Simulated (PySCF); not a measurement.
```yaml
atoms:
  - { symbol: C, position_ang: [3.9104, -0.9129, -0.6940] }
  - { symbol: C, position_ang: [3.1224, 0.1399, -0.5826] }
  - { symbol: C, position_ang: [1.8542, 0.1773, 0.2071] }
  - { symbol: C, position_ang: [0.6548, 0.4997, -0.6908] }
  - { symbol: Si, position_ang: [-0.9538, 0.6495, 0.2952] }
  - { symbol: F, position_ang: [-0.7033, 1.8465, 1.3752] }
  - { symbol: C, position_ang: [-1.7156, -0.8572, 1.1863] }
  - { symbol: Si, position_ang: [-3.4334, -0.5067, 0.3989] }
  - { symbol: C, position_ang: [-2.6224, 0.9255, -0.5886] }
  - { symbol: H, position_ang: [4.8133, -0.8927, -1.2807] }
  - { symbol: H, position_ang: [3.6887, -1.8419, -0.1937] }
  - { symbol: H, position_ang: [3.3684, 1.0603, -1.0978] }
  - { symbol: H, position_ang: [1.6970, -0.7807, 0.7058] }
  - { symbol: H, position_ang: [1.9345, 0.9497, 0.9765] }
  - { symbol: H, position_ang: [0.8475, 1.4377, -1.2143] }
  - { symbol: H, position_ang: [0.5659, -0.2714, -1.4562] }
  - { symbol: H, position_ang: [-1.2893, -1.8190, 0.9165] }
  - { symbol: H, position_ang: [-1.6905, -0.7983, 2.2705] }
  - { symbol: H, position_ang: [-4.4459, -0.0688, 1.3585] }
  - { symbol: H, position_ang: [-3.9468, -1.5974, -0.4318] }
  - { symbol: H, position_ang: [-2.6064, 0.7767, -1.6640] }
  - { symbol: H, position_ang: [-3.0604, 1.9035, -0.4148] }
```

Geometry: GFN2-xTB.

These are results of PBE0/pcSseg-1, SCF density, gas phase, non-relativistic in PySCF, not measurements.

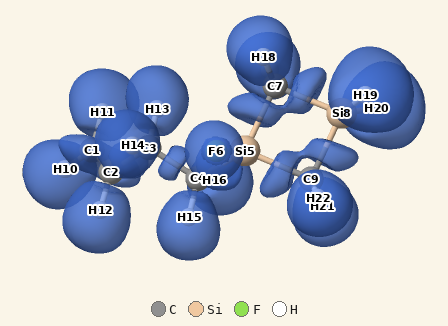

C6H13FSi2 (SMILES C=CCC[Si]1(F)C[SiH2]C1). Isosurface of the ELF at 0.75 (blue), seen at a tilt. Core shells and regions of very low density are left out.

### Where are the electrons localised?

The surface consists of three regions between bonded C–C atoms (shared pairs), one region between bonded C–Si atoms (shared pairs), 13 regions around hydrogen nuclei, two regions on C in which the atom's valence shell and bonds are merged and one region wrapped around F (its lone pairs, merged into a ring or cap).

Values along some short contacts:
C–C (1.32 Å): the ELF peaks at about 0.90 between the atoms: a short, multiple covalent bond. Si–F (1.63 Å): the ELF peaks at about 0.85 in the valence shell of F, 0.5 Å from its nucleus, and is about 0.50 at the midpoint.

Run time: the PBE0/pcSseg-1 NMR shielding run behind this (22 atoms in its input) took 3.9 min (wall time) on one thread of Intel Xeon at 2.5 GHz, with a peak memory of 1 GiB. The host was shared, so the time is rough.
